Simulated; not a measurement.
**C2H8O2Si: molecular dynamics (part 1 of 5)**

- system: C2H8O2Si
- method: RKS PBE-D4/def2-SVP

It belongs to a series of runs on one base structure; here: dynamics from the highest image of the converged band. Figures and captions count atoms from 1; the log counts them from 0 in places.

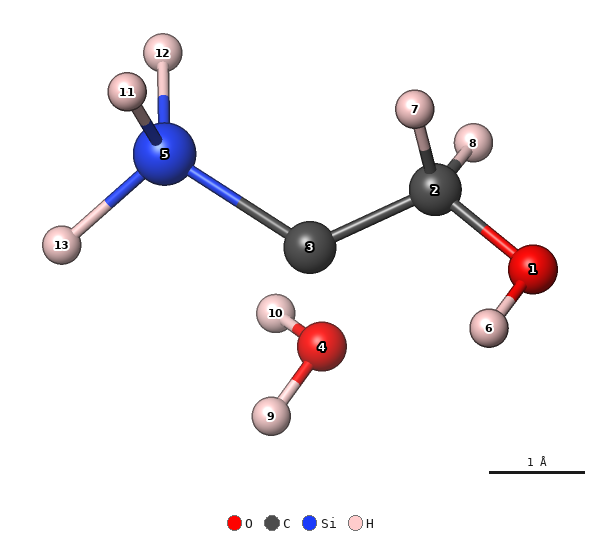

Figure 1. The input geometry (ball-and-stick view, seen at a tilt; atoms are numbered from 1 in the order of the input).

Input
```yaml
crystal:
  periodic: [false, false, false]
  atoms:
    - { symbol: O, position_ang: [-1.246839, 1.822517, 1.320318] }
    - { symbol: C, position_ang: [-1.057109, 0.502544, 0.834497] }
    - { symbol: C, position_ang: [0.259819, 0.218311, 0.248597] }
    - { symbol: O, position_ang: [0.207824, 1.052863, -1.35043] }
    - { symbol: Si, position_ang: [0.823841, -1.502734, -0.168347] }
    - { symbol: H, position_ang: [-0.348909, 2.093328, 1.602023] }
    - { symbol: H, position_ang: [-1.091494, -0.271473, 1.66091] }
    - { symbol: H, position_ang: [-1.953663, 0.277454, 0.203319] }
    - { symbol: H, position_ang: [1.136667, 1.361215, -1.345664] }
    - { symbol: H, position_ang: [0.129933, 0.433908, -2.110608] }
    - { symbol: H, position_ang: [1.232856, -2.188409, 1.107645] }
    - { symbol: H, position_ang: [-0.108755, -2.453079, -0.919346] }
    - { symbol: H, position_ang: [2.03633, -1.381048, -1.067913] }
basis:
  gaussian: { orbitals: def2-SVP }
hamiltonian:
  xc: pbe
  dispersion: d4
md:
  timestep: 0.5
  n_steps: 200
  ensemble: nve
  temperature: 100.0
  initial_velocities: maxwell_boltzmann
  seed: 11105
```

Machine: 2 threads of Intel Xeon (Granite Rapids), 16 GiB of memory available, shared host.

Launched with:
```bash
dft run input.yaml --threads 2 --pin off --max-ram 3072MiB --backend cpu --events-out ev --progress --plain --runs-dir out
```

The program's output
```
Engine: dft, x86_64-unknown-linux-gnu
Functional definition: PBE
  parameter kappa = 0.804
  parameter beta = 0.06672455060314922
  exchange = pbe_x(kappa = kappa, mu = beta*pi^2/3)
  correlation = pbe_c(beta = beta)
1262 factors; their error is unknown
mean field evaluation 1: about -14144.3178 eV, gradient 6.4e1 eV
mean field evaluation 2: about -14066.7103 eV, gradient 1.6e2 eV
mean field evaluation 4: about -14152.9286 eV, gradient 1.3e1 eV
mean field evaluation 8: about -14153.4266 eV, gradient 3.8e-1 eV
mean field evaluation 16: about -14153.3535 eV, gradient 2.7e-3 eV
mean field -14153.35352699 eV, -520.1261486294 hartree, gradient 2.3e-5 eV, S^2 0.000000; 0 other end points of the search recorded, 0 dependent functions left out
the calculation of the forces begins
reference -14153.35356453 eV, -520.1261500090 hartree; 25, 25 occupied and 89, 89 virtual orbitals, 1262 factors
md step     0: t =     0.00 fs  T =   100.0 K  F+E_penalty+E_count = -14153.59993993 eV  E_kin = 0.142186 eV  conserved = -14153.45775394 eV  (31 SCF iters)
these checks for a lower state are left out or cut short: starts, cluster_reference, orbital_swaps, neighbouring_geometries, increment
1262 factors; their error is unknown
mean field -14153.35042083 eV, -520.1260344802 hartree, gradient 1.5e-5 eV, S^2 0.000000; 0 other end points of the search recorded, 0 dependent functions left out
the calculation of the forces begins
reference -14153.35045830 eV, -520.1260358569 hartree; 25, 25 occupied and 89, 89 virtual orbitals, 1262 factors
md step     1: t =     0.50 fs  T =    97.9 K  F+E_penalty+E_count = -14153.59689745 eV  E_kin = 0.139184 eV  conserved = -14153.45771330 eV  (32 SCF iters)
[... from here on the SCF iterations and repeated set-up lines of each step are left out, up to the last step ...]
md step     2: t =     1.00 fs  T =    92.1 K  F+E_penalty+E_count = -14153.58853019 eV  E_kin = 0.130951 eV  conserved = -14153.45757871 eV  (32 SCF iters)
md step     3: t =     1.50 fs  T =    84.1 K  F+E_penalty+E_count = -14153.57698941 eV  E_kin = 0.119597 eV  conserved = -14153.45739257 eV  (32 SCF iters)
md step     4: t =     2.00 fs  T =    75.9 K  F+E_penalty+E_count = -14153.56520030 eV  E_kin = 0.107979 eV  conserved = -14153.45722120 eV  (32 SCF iters)
md step     5: t =     2.50 fs  T =    69.4 K  F+E_penalty+E_count = -14153.55585185 eV  E_kin = 0.098729 eV  conserved = -14153.45712311 eV  (32 SCF iters)
md step     6: t =     3.00 fs  T =    65.7 K  F+E_penalty+E_count = -14153.55049337 eV  E_kin = 0.093369 eV  conserved = -14153.45712423 eV  (32 SCF iters)
md step     7: t =     3.50 fs  T =    64.6 K  F+E_penalty+E_count = -14153.54913158 eV  E_kin = 0.091923 eV  conserved = -14153.45720840 eV  (32 SCF iters)
md step     8: t =     4.00 fs  T =    65.5 K  F+E_penalty+E_count = -14153.55047512 eV  E_kin = 0.093146 eV  conserved = -14153.45732914 eV  (32 SCF iters)
md step     9: t =     4.50 fs  T =    67.0 K  F+E_penalty+E_count = -14153.55264463 eV  E_kin = 0.095210 eV  conserved = -14153.45743502 eV  (32 SCF iters)
md step    10: t =     5.00 fs  T =    67.9 K  F+E_penalty+E_count = -14153.55396880 eV  E_kin = 0.096477 eV  conserved = -14153.45749165 eV  (32 SCF iters)
md step    11: t =     5.50 fs  T =    67.5 K  F+E_penalty+E_count = -14153.55352528 eV  E_kin = 0.096034 eV  conserved = -14153.45749121 eV  (32 SCF iters)
md step    12: t =     6.00 fs  T =    66.0 K  F+E_penalty+E_count = -14153.55127519 eV  E_kin = 0.093827 eV  conserved = -14153.45744844 eV  (32 SCF iters)
md step    13: t =     6.50 fs  T =    63.6 K  F+E_penalty+E_count = -14153.54784421 eV  E_kin = 0.090455 eV  conserved = -14153.45738929 eV  (32 SCF iters)
md step    14: t =     7.00 fs  T =    61.0 K  F+E_penalty+E_count = -14153.54412143 eV  E_kin = 0.086782 eV  conserved = -14153.45733973 eV  (31 SCF iters)
md step    15: t =     7.50 fs  T =    58.8 K  F+E_penalty+E_count = -14153.54085883 eV  E_kin = 0.083544 eV  conserved = -14153.45731448 eV  (32 SCF iters)
md step    16: t =     8.00 fs  T =    57.0 K  F+E_penalty+E_count = -14153.53842217 eV  E_kin = 0.081105 eV  conserved = -14153.45731765 eV  (32 SCF iters)
md step    17: t =     8.50 fs  T =    55.8 K  F+E_penalty+E_count = -14153.53674511 eV  E_kin = 0.079407 eV  conserved = -14153.45733844 eV  (32 SCF iters)
md step    18: t =     9.00 fs  T =    55.0 K  F+E_penalty+E_count = -14153.53549398 eV  E_kin = 0.078135 eV  conserved = -14153.45735850 eV  (32 SCF iters)
md step    19: t =     9.50 fs  T =    54.1 K  F+E_penalty+E_count = -14153.53434876 eV  E_kin = 0.076987 eV  conserved = -14153.45736177 eV  (31 SCF iters)
md step    20: t =    10.00 fs  T =    53.4 K  F+E_penalty+E_count = -14153.53325451 eV  E_kin = 0.075912 eV  conserved = -14153.45734268 eV  (32 SCF iters)
md step    21: t =    10.50 fs  T =    52.9 K  F+E_penalty+E_count = -14153.53249790 eV  E_kin = 0.075185 eV  conserved = -14153.45731268 eV  (32 SCF iters)
md step    22: t =    11.00 fs  T =    52.9 K  F+E_penalty+E_count = -14153.53253220 eV  E_kin = 0.075238 eV  conserved = -14153.45729407 eV  (32 SCF iters)
md step    23: t =    11.50 fs  T =    53.7 K  F+E_penalty+E_count = -14153.53363693 eV  E_kin = 0.076330 eV  conserved = -14153.45730651 eV  (32 SCF iters)
md step    24: t =    12.00 fs  T =    55.1 K  F+E_penalty+E_count = -14153.53562750 eV  E_kin = 0.078277 eV  conserved = -14153.45735085 eV  (32 SCF iters)
md step    25: t =    12.50 fs  T =    56.6 K  F+E_penalty+E_count = -14153.53784405 eV  E_kin = 0.080438 eV  conserved = -14153.45740555 eV  (32 SCF iters)
md step    26: t =    13.00 fs  T =    57.7 K  F+E_penalty+E_count = -14153.53947593 eV  E_kin = 0.082038 eV  conserved = -14153.45743839 eV  (32 SCF iters)
md step    27: t =    13.50 fs  T =    58.1 K  F+E_penalty+E_count = -14153.54004414 eV  E_kin = 0.082617 eV  conserved = -14153.45742723 eV  (32 SCF iters)
md step    28: t =    14.00 fs  T =    57.9 K  F+E_penalty+E_count = -14153.53973394 eV  E_kin = 0.082359 eV  conserved = -14153.45737490 eV  (32 SCF iters)
md step    29: t =    14.50 fs  T =    57.7 K  F+E_penalty+E_count = -14153.53935340 eV  E_kin = 0.082045 eV  conserved = -14153.45730872 eV  (32 SCF iters)
md step    30: t =    15.00 fs  T =    58.1 K  F+E_penalty+E_count = -14153.53992346 eV  E_kin = 0.082659 eV  conserved = -14153.45726489 eV  (32 SCF iters)
md step    31: t =    15.50 fs  T =    59.7 K  F+E_penalty+E_count = -14153.54212384 eV  E_kin = 0.084854 eV  conserved = -14153.45726954 eV  (32 SCF iters)
md step    32: t =    16.00 fs  T =    62.3 K  F+E_penalty+E_count = -14153.54588386 eV  E_kin = 0.088556 eV  conserved = -14153.45732833 eV  (32 SCF iters)
md step    33: t =    16.50 fs  T =    65.3 K  F+E_penalty+E_count = -14153.55029926 eV  E_kin = 0.092876 eV  conserved = -14153.45742327 eV  (32 SCF iters)
md step    34: t =    17.00 fs  T =    67.8 K  F+E_penalty+E_count = -14153.55389761 eV  E_kin = 0.096375 eV  conserved = -14153.45752241 eV  (32 SCF iters)
md step    35: t =    17.50 fs  T =    68.6 K  F+E_penalty+E_count = -14153.55512465 eV  E_kin = 0.097533 eV  conserved = -14153.45759215 eV  (32 SCF iters)
md step    36: t =    18.00 fs  T =    67.0 K  F+E_penalty+E_count = -14153.55287665 eV  E_kin = 0.095271 eV  conserved = -14153.45760555 eV  (32 SCF iters)
md step    37: t =    18.50 fs  T =    62.9 K  F+E_penalty+E_count = -14153.54692769 eV  E_kin = 0.089376 eV  conserved = -14153.45755142 eV  (32 SCF iters)
md step    38: t =    19.00 fs  T =    56.7 K  F+E_penalty+E_count = -14153.53812185 eV  E_kin = 0.080685 eV  conserved = -14153.45743677 eV  (32 SCF iters)
md step    39: t =    19.50 fs  T =    49.9 K  F+E_penalty+E_count = -14153.52825570 eV  E_kin = 0.070966 eV  conserved = -14153.45728998 eV  (32 SCF iters)
md step    40: t =    20.00 fs  T =    43.9 K  F+E_penalty+E_count = -14153.51962676 eV  E_kin = 0.062472 eV  conserved = -14153.45715490 eV  (32 SCF iters)
md step    41: t =    20.50 fs  T =    40.3 K  F+E_penalty+E_count = -14153.51434395 eV  E_kin = 0.057267 eV  conserved = -14153.45707703 eV  (32 SCF iters)
md step    42: t =    21.00 fs  T =    39.8 K  F+E_penalty+E_count = -14153.51362078 eV  E_kin = 0.056536 eV  conserved = -14153.45708472 eV  (32 SCF iters)
md step    43: t =    21.50 fs  T =    42.3 K  F+E_penalty+E_count = -14153.51733640 eV  E_kin = 0.060160 eV  conserved = -14153.45717609 eV  (32 SCF iters)
md step    44: t =    22.00 fs  T =    46.9 K  F+E_penalty+E_count = -14153.52406601 eV  E_kin = 0.066748 eV  conserved = -14153.45731849 eV  (32 SCF iters)
md step    45: t =    22.50 fs  T =    52.1 K  F+E_penalty+E_count = -14153.53158016 eV  E_kin = 0.074116 eV  conserved = -14153.45746404 eV  (32 SCF iters)
md step    46: t =    23.00 fs  T =    56.3 K  F+E_penalty+E_count = -14153.53759018 eV  E_kin = 0.080022 eV  conserved = -14153.45756836 eV  (32 SCF iters)
md step    47: t =    23.50 fs  T =    58.3 K  F+E_penalty+E_count = -14153.54043963 eV  E_kin = 0.082832 eV  conserved = -14153.45760792 eV  (32 SCF iters)
md step    48: t =    24.00 fs  T =    57.6 K  F+E_penalty+E_count = -14153.53949942 eV  E_kin = 0.081920 eV  conserved = -14153.45757964 eV  (32 SCF iters)
md step    49: t =    24.50 fs  T =    54.7 K  F+E_penalty+E_count = -14153.53521081 eV  E_kin = 0.077711 eV  conserved = -14153.45750024 eV  (32 SCF iters)
md step    50: t =    25.00 fs  T =    50.2 K  F+E_penalty+E_count = -14153.52882831 eV  E_kin = 0.071432 eV  conserved = -14153.45739598 eV  (33 SCF iters)
md step    51: t =    25.50 fs  T =    45.5 K  F+E_penalty+E_count = -14153.52199814 eV  E_kin = 0.064701 eV  conserved = -14153.45729680 eV  (33 SCF iters)
md step    52: t =    26.00 fs  T =    41.5 K  F+E_penalty+E_count = -14153.51628809 eV  E_kin = 0.059060 eV  conserved = -14153.45722795 eV  (33 SCF iters)
md step    53: t =    26.50 fs  T =    39.1 K  F+E_penalty+E_count = -14153.51278294 eV  E_kin = 0.055577 eV  conserved = -14153.45720552 eV  (33 SCF iters)
md step    54: t =    27.00 fs  T =    38.4 K  F+E_penalty+E_count = -14153.51183738 eV  E_kin = 0.054607 eV  conserved = -14153.45723011 eV  (33 SCF iters)
md step    55: t =    27.50 fs  T =    39.2 K  F+E_penalty+E_count = -14153.51307098 eV  E_kin = 0.055785 eV  conserved = -14153.45728639 eV  (32 SCF iters)
md step    56: t =    28.00 fs  T =    41.0 K  F+E_penalty+E_count = -14153.51561675 eV  E_kin = 0.058269 eV  conserved = -14153.45734729 eV  (32 SCF iters)
md step    57: t =    28.50 fs  T =    43.0 K  F+E_penalty+E_count = -14153.51853581 eV  E_kin = 0.061149 eV  conserved = -14153.45738705 eV  (32 SCF iters)
md step    58: t =    29.00 fs  T =    44.9 K  F+E_penalty+E_count = -14153.52120614 eV  E_kin = 0.063812 eV  conserved = -14153.45739445 eV  (32 SCF iters)
md step    59: t =    29.50 fs  T =    46.5 K  F+E_penalty+E_count = -14153.52349044 eV  E_kin = 0.066113 eV  conserved = -14153.45737790 eV  (32 SCF iters)
md step    60: t =    30.00 fs  T =    48.0 K  F+E_penalty+E_count = -14153.52560652 eV  E_kin = 0.068247 eV  conserved = -14153.45735937 eV  (32 SCF iters)
md step    61: t =    30.50 fs  T =    49.5 K  F+E_penalty+E_count = -14153.52779936 eV  E_kin = 0.070440 eV  conserved = -14153.45735919 eV  (32 SCF iters)
md step    62: t =    31.00 fs  T =    51.1 K  F+E_penalty+E_count = -14153.53003900 eV  E_kin = 0.072656 eV  conserved = -14153.45738278 eV  (32 SCF iters)
md step    63: t =    31.50 fs  T =    52.4 K  F+E_penalty+E_count = -14153.53194244 eV  E_kin = 0.074524 eV  conserved = -14153.45741849 eV  (32 SCF iters)
md step    64: t =    32.00 fs  T =    53.1 K  F+E_penalty+E_count = -14153.53295797 eV  E_kin = 0.075514 eV  conserved = -14153.45744428 eV  (32 SCF iters)
md step    65: t =    32.50 fs  T =    52.9 K  F+E_penalty+E_count = -14153.53268759 eV  E_kin = 0.075243 eV  conserved = -14153.45744474 eV  (32 SCF iters)
md step    66: t =    33.00 fs  T =    51.8 K  F+E_penalty+E_count = -14153.53113170 eV  E_kin = 0.073715 eV  conserved = -14153.45741674 eV  (32 SCF iters)
md step    67: t =    33.50 fs  T =    50.2 K  F+E_penalty+E_count = -14153.52872986 eV  E_kin = 0.071357 eV  conserved = -14153.45737278 eV  (32 SCF iters)
md step    68: t =    34.00 fs  T =    48.4 K  F+E_penalty+E_count = -14153.52617707 eV  E_kin = 0.068846 eV  conserved = -14153.45733121 eV  (32 SCF iters)
md step    69: t =    34.50 fs  T =    47.0 K  F+E_penalty+E_count = -14153.52412742 eV  E_kin = 0.066818 eV  conserved = -14153.45730986 eV  (32 SCF iters)
md step    70: t =    35.00 fs  T =    46.1 K  F+E_penalty+E_count = -14153.52291551 eV  E_kin = 0.065597 eV  conserved = -14153.45731882 eV  (32 SCF iters)
md step    71: t =    35.50 fs  T =    45.8 K  F+E_penalty+E_count = -14153.52241117 eV  E_kin = 0.065057 eV  conserved = -14153.45735458 eV  (32 SCF iters)
md step    72: t =    36.00 fs  T =    45.5 K  F+E_penalty+E_count = -14153.52207335 eV  E_kin = 0.064671 eV  conserved = -14153.45740214 eV  (32 SCF iters)
md step    73: t =    36.50 fs  T =    44.8 K  F+E_penalty+E_count = -14153.52119009 eV  E_kin = 0.063752 eV  conserved = -14153.45743856 eV  (32 SCF iters)
md step    74: t =    37.00 fs  T =    43.5 K  F+E_penalty+E_count = -14153.51923401 eV  E_kin = 0.061792 eV  conserved = -14153.45744216 eV  (32 SCF iters)
md step    75: t =    37.50 fs  T =    41.4 K  F+E_penalty+E_count = -14153.51619615 eV  E_kin = 0.058794 eV  conserved = -14153.45740220 eV  (32 SCF iters)
md step    76: t =    38.00 fs  T =    39.0 K  F+E_penalty+E_count = -14153.51274158 eV  E_kin = 0.055414 eV  conserved = -14153.45732724 eV  (32 SCF iters)
md step    77: t =    38.50 fs  T =    37.1 K  F+E_penalty+E_count = -14153.51006460 eV  E_kin = 0.052820 eV  conserved = -14153.45724493 eV  (33 SCF iters)
md step    78: t =    39.00 fs  T =    36.7 K  F+E_penalty+E_count = -14153.50944491 eV  E_kin = 0.052250 eV  conserved = -14153.45719460 eV  (33 SCF iters)
md step    79: t =    39.50 fs  T =    38.3 K  F+E_penalty+E_count = -14153.51165268 eV  E_kin = 0.054446 eV  conserved = -14153.45720618 eV  (32 SCF iters)
md step    80: t =    40.00 fs  T =    41.6 K  F+E_penalty+E_count = -14153.51648881 eV  E_kin = 0.059204 eV  conserved = -14153.45728520 eV  (32 SCF iters)
md step    81: t =    40.50 fs  T =    45.9 K  F+E_penalty+E_count = -14153.52271060 eV  E_kin = 0.065306 eV  conserved = -14153.45740481 eV  (32 SCF iters)
md step    82: t =    41.00 fs  T =    49.9 K  F+E_penalty+E_count = -14153.52843642 eV  E_kin = 0.070917 eV  conserved = -14153.45751914 eV  (32 SCF iters)
md step    83: t =    41.50 fs  T =    52.2 K  F+E_penalty+E_count = -14153.53185617 eV  E_kin = 0.074272 eV  conserved = -14153.45758369 eV  (32 SCF iters)
md step    84: t =    42.00 fs  T =    52.3 K  F+E_penalty+E_count = -14153.53192216 eV  E_kin = 0.074347 eV  conserved = -14153.45757523 eV  (32 SCF iters)
md step    85: t =    42.50 fs  T =    50.1 K  F+E_penalty+E_count = -14153.52871323 eV  E_kin = 0.071212 eV  conserved = -14153.45750077 eV  (32 SCF iters)
md step    86: t =    43.00 fs  T =    46.4 K  F+E_penalty+E_count = -14153.52334518 eV  E_kin = 0.065956 eV  conserved = -14153.45738957 eV  (32 SCF iters)
md step    87: t =    43.50 fs  T =    42.4 K  F+E_penalty+E_count = -14153.51752496 eV  E_kin = 0.060246 eV  conserved = -14153.45727907 eV  (32 SCF iters)
md step    88: t =    44.00 fs  T =    39.2 K  F+E_penalty+E_count = -14153.51296728 eV  E_kin = 0.055766 eV  conserved = -14153.45720114 eV  (32 SCF iters)
md step    89: t =    44.50 fs  T =    37.8 K  F+E_penalty+E_count = -14153.51089598 eV  E_kin = 0.053724 eV  conserved = -14153.45717184 eV  (33 SCF iters)
md step    90: t =    45.00 fs  T =    38.4 K  F+E_penalty+E_count = -14153.51177756 eV  E_kin = 0.054586 eV  conserved = -14153.45719143 eV  (33 SCF iters)
md step    91: t =    45.50 fs  T =    40.8 K  F+E_penalty+E_count = -14153.51531564 eV  E_kin = 0.058070 eV  conserved = -14153.45724582 eV  (33 SCF iters)
md step    92: t =    46.00 fs  T =    44.6 K  F+E_penalty+E_count = -14153.52066204 eV  E_kin = 0.063347 eV  conserved = -14153.45731478 eV  (32 SCF iters)
md step    93: t =    46.50 fs  T =    48.8 K  F+E_penalty+E_count = -14153.52673719 eV  E_kin = 0.069358 eV  conserved = -14153.45737878 eV  (32 SCF iters)
md step    94: t =    47.00 fs  T =    52.8 K  F+E_penalty+E_count = -14153.53254555 eV  E_kin = 0.075123 eV  conserved = -14153.45742254 eV  (32 SCF iters)
md step    95: t =    47.50 fs  T =    56.2 K  F+E_penalty+E_count = -14153.53739935 eV  E_kin = 0.079956 eV  conserved = -14153.45744309 eV  (32 SCF iters)
md step    96: t =    48.00 fs  T =    58.7 K  F+E_penalty+E_count = -14153.54098002 eV  E_kin = 0.083533 eV  conserved = -14153.45744678 eV  (32 SCF iters)
md step    97: t =    48.50 fs  T =    60.3 K  F+E_penalty+E_count = -14153.54324703 eV  E_kin = 0.085802 eV  conserved = -14153.45744475 eV  (32 SCF iters)
md step    98: t =    49.00 fs  T =    61.1 K  F+E_penalty+E_count = -14153.54425857 eV  E_kin = 0.086811 eV  conserved = -14153.45744730 eV  (32 SCF iters)
md step    99: t =    49.50 fs  T =    60.9 K  F+E_penalty+E_count = -14153.54401398 eV  E_kin = 0.086559 eV  conserved = -14153.45745497 eV  (32 SCF iters)
md step   100: t =    50.00 fs  T =    59.8 K  F+E_penalty+E_count = -14153.54243709 eV  E_kin = 0.084979 eV  conserved = -14153.45745833 eV  (33 SCF iters)
md step   101: t =    50.50 fs  T =    57.7 K  F+E_penalty+E_count = -14153.53951852 eV  E_kin = 0.082075 eV  conserved = -14153.45744318 eV  (33 SCF iters)
md step   102: t =    51.00 fs  T =    54.9 K  F+E_penalty+E_count = -14153.53551973 eV  E_kin = 0.078117 eV  conserved = -14153.45740294 eV  (33 SCF iters)
md step   103: t =    51.50 fs  T =    51.9 K  F+E_penalty+E_count = -14153.53106985 eV  E_kin = 0.073724 eV  conserved = -14153.45734591 eV  (33 SCF iters)
md step   104: t =    52.00 fs  T =    49.1 K  F+E_penalty+E_count = -14153.52705460 eV  E_kin = 0.069765 eV  conserved = -14153.45728949 eV  (32 SCF iters)
md step   105: t =    52.50 fs  T =    47.2 K  F+E_penalty+E_count = -14153.52434857 eV  E_kin = 0.067096 eV  conserved = -14153.45725285 eV  (32 SCF iters)
md step   106: t =    53.00 fs  T =    46.6 K  F+E_penalty+E_count = -14153.52352183 eV  E_kin = 0.066275 eV  conserved = -14153.45724725 eV  (32 SCF iters)
md step   107: t =    53.50 fs  T =    47.4 K  F+E_penalty+E_count = -14153.52465518 eV  E_kin = 0.067381 eV  conserved = -14153.45727422 eV  (32 SCF iters)
md step   108: t =    54.00 fs  T =    49.2 K  F+E_penalty+E_count = -14153.52731231 eV  E_kin = 0.069987 eV  conserved = -14153.45732567 eV  (33 SCF iters)
md step   109: t =    54.50 fs  T =    51.5 K  F+E_penalty+E_count = -14153.53065787 eV  E_kin = 0.073269 eV  conserved = -14153.45738898 eV  (33 SCF iters)
```

The PBE-D4/def2-SVP dynamics run behind this (13 atoms in its input) took 3.7 min of wall time on 2 threads of Intel Xeon 6975P-C (Granite Rapids). The machine was shared, and the program was a development build.
